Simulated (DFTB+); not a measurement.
## Energy and gradient calculation, with input and output: WH2O4

The run: energy and gradient calculation of WH2O4, SMILES [O]=[W](=[O])([OH])[OH]. Method and program: GFN1-xTB, R-SCC, dispersion built in (DFTB+ 25.1).

The geometry comes from this level: GFN2-xTB.

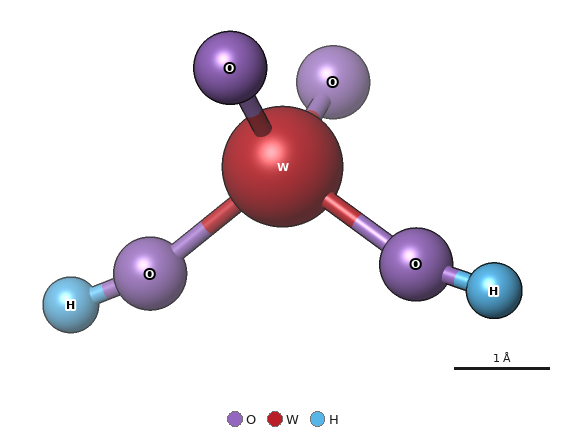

Figure 1. The structure (ball-and-stick view, seen at a tilt). Sticks mark near contacts. Bond lengths as drawn: H–O 0.97 Å and O–W 1.69 to 1.87 Å.

### Input (dftb_in.hsd)
```
Geometry = GenFormat {
  7 C
  O W H
     1  1     -1.280840      1.491220     -0.016570
     2  2     -0.090170      0.319530      0.270320
     3  1      0.677540      0.603780      1.754420
     4  1     -0.886610     -1.367370      0.295490
     5  1      1.177580      0.381940     -1.098280
     6  3     -1.479270     -2.106820      0.486010
     7  3      1.881770      0.677710     -1.691390
}
Hamiltonian = xTB {
  Method = "GFN1-xTB"
  MaxSCCIterations = 100
  Mixer = DIIS {}
}
Analysis = {
  PrintForces = Yes
}
Options = {
  WriteResultsTag = Yes
}
ParserOptions = {
  ParserVersion = 14
}
```

Launch command:
```bash
dftb+ > run.log
```

### Output
```
|  DFTB+ development version (commit: a23bfb2)

Reading input file 'dftb_in.hsd'
Parser version: 14

--------------------------------------------------------------------------------

Processed input in HSD format written to 'dftb_pin.hsd'

Starting initialization...
--------------------------------------------------------------------------------
OpenMP threads:              1
Chosen random seed:          382343996
Current stacksize:           unlimited
Mode:                        Static calculation
Self consistent charges:     Yes
SCC-tolerance:                 0.100000E-04
Max. scc iterations:                    100
Shell resolved Hubbard:      Yes
Spin polarisation:           No
Nr. of up electrons:            16.000000
Nr. of down electrons:          16.000000
Periodic boundaries:         No
Electronic solver:           Relatively robust
Mixer:                       DIIS mixer
Mixing parameter:                  0.200000
Nr. of chrg. vectors to mix:              6
Max. SCC-cycles:                        100
tblite library version:      0.3.0
-> parametrization:          GFN1-xTB
-> repulsion:                Yes
-> dispersion:               Yes
-> halogen bonding:          Yes
-> electrostatics:           Yes
   -> isotropic:             Yes
   -> anisotropic:           No
   -> third-order:           Yes
Electronic temperature:              0.950045E-03 H      0.258520E-01 eV
Initial charges:             Set automatically (system chrg:   0.000E+00)
Included shells:             O:  s, p
                             W:  d, s, p
                             H:  s, s2
Extra options:
                             Mulliken analysis
                             Force calculation
Force type                   original

--------------------------------------------------------------------------------

***  Geometry step: 0

 iSCC Total electronic   Diff electronic      SCC error
    1   -0.22067392E+02    0.00000000E+00    0.32122805E+01
    2   -0.17725792E+02   -0.22067392E+02    0.70782799E+01
    3   -0.20575748E+02    0.43416000E+01    0.22238290E+01
    4   -0.21483812E+02   -0.28499562E+01    0.12780573E+01
    5   -0.22065244E+02   -0.90806413E+00    0.21869768E+01
    6   -0.22476404E+02   -0.58143217E+00    0.41427106E+00
    7   -0.22433531E+02   -0.41115963E+00    0.13671159E+01
    8   -0.22422070E+02    0.42873290E-01    0.15464636E+01
    9   -0.22257723E+02    0.11460572E-01    0.29574465E+01
   10   -0.22507975E+02    0.16434757E+00    0.21719899E+00
   11   -0.22509313E+02   -0.25025285E+00    0.18278357E+00
   12   -0.22511014E+02   -0.13377828E-02    0.83735280E-01
   13   -0.22511418E+02   -0.17009311E-02    0.31706976E-01
   14   -0.22511491E+02   -0.40367584E-03    0.99675598E-03
   15   -0.22511491E+02   -0.73616231E-04    0.18448519E-03
   16   -0.22511491E+02   -0.39861032E-07    0.42781564E-04
   17   -0.22511491E+02   -0.17138717E-08    0.40971358E-05

Total Energy:                      -22.3857648221 H         -609.1477 eV
Extrapolated to 0K:                -22.3857648221 H         -609.1477 eV
Total Mermin free energy:          -22.3857648221 H         -609.1477 eV
Force related energy:              -22.3857648221 H         -609.1477 eV

--------------------------------------------------------------------------------
--------------------------------------------------------------------------------
SCC                                    +       0.03 ( 83.9%)       0.05 ( 91.7%)
--------------------------------------------------------------------------------
Missing                                +       0.01 ( 16.1%)       0.00 (  8.3%)
Total                                  =       0.03 (100.0%)       0.06 (100.0%)
--------------------------------------------------------------------------------
```

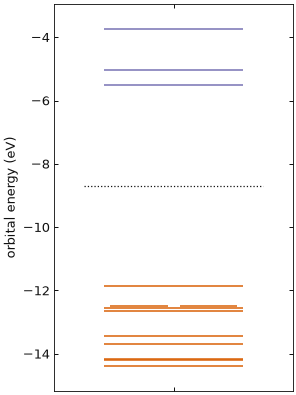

Figure 2. Orbital energies near the frontier; the dotted line parts filled from empty levels, and levels within 0.02 eV of each other stand side by side. Highest filled −11.85 eV, lowest empty −5.52 eV, 6.33 eV apart.

### Summary

| quantity | value |
| --- | --- |
| outcome | converged |
| Mermin free energy | −22.385765 hartree |
| basis functions | 29 |
| largest force | 2.132 eV/Å |
| HOMO | −11.85 eV |
| LUMO | −5.52 eV |
| dipole moment | 6.43 D |
| hardware | 1 thread of AMD EPYC (Zen 3), 32 GiB of memory available, shared host |
| peak memory | 0.069 GiB |

### Remarks

Settings chosen away from the usual ones: mixer.

The DFTB+ run behind this (7 atoms in its input) needed 0.12 s of wall time on one thread of AMD EPYC 7R43 (Zen 3). The machine was shared, so the time is rough.
